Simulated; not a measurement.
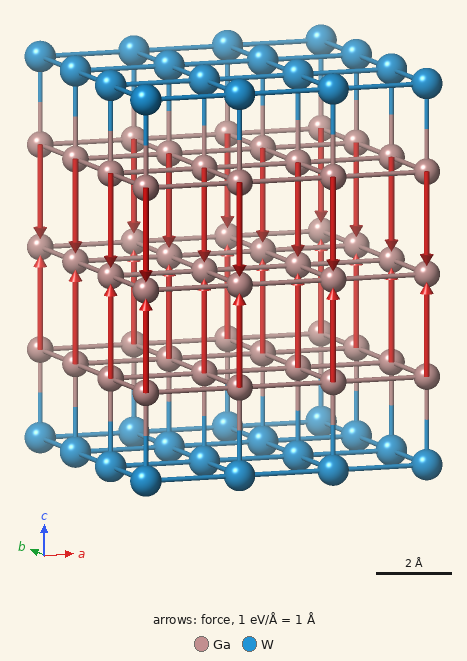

Starting geometry of a crystal of Ga3W (a generated structure, set up in P4/mmm) (coarse preliminary run) with the computed forces as red arrows. Style: ball-and-stick. Shown: the cell of the calculation, repeated 3 × 3 × 1 with one cell outlined, slightly off an axis.

Computed with an electronic-structure code, DFT PBE, scalar-relativistic, plane waves, PAW. (plane-wave cutoff 420 eV; k-point mesh 6 × 6 × 2; occupations gaussian; smearing width 0.1 eV; no spin polarisation; cell and atoms relaxed; force threshold 0.04 eV/Å; at most 70 steps)

What follows when this structure is relaxed?

It isn't relaxed: the largest force vector, on Ga atoms, is 2.55 eV/Å. The atoms end up moving mostly along the starting forces (cosine between the two patterns 1.00). The largest moves relative to the cell, 0.12 Å, are those of Ga atoms. W stays in place. The volume changes by +4.0 %, with a = b 2.668 → 2.639 Å (−1.1 %), c 10.292 → 10.939 Å (+6.3 %). Near-neighbour distances that change, for instance: Ga–W 2.380 → 2.654 Å, Ga–Ga 2.766 → 2.815 Å, W–W 2.668 → 2.639 Å, Ga–Ga 2.668 → 2.639 Å. The space group stays P4/mmm (No. 123). After 4 accepted moves (5 points after the start) the energy has fallen by 143 meV per atom. Largest force component: 2.6 eV/Å at the start, 0.024 eV/Å at the end. The pressure goes from 8.51 to −0.19 GPa. The SCF was repeated once at an unchanged geometry on a basis and grid sized afresh for the cell, which shifted the energy by 0.2 meV per atom at most.

Limits of the set-up: the k-point mesh may be coarse for a cell with partly filled bands.

Cost: the PBE cell relaxation behind this (4 atoms in its input) took 11 s of wall time on one thread of Intel Xeon 6975P-C (Granite Rapids), with a peak memory of 0.39 GiB. Launch command: `dft run input.yaml --threads 1 --pin off --max-ram 2560MiB --backend cpu --events-out ev --progress --plain --runs-dir out`. The host was shared with other jobs. The program was a development build.
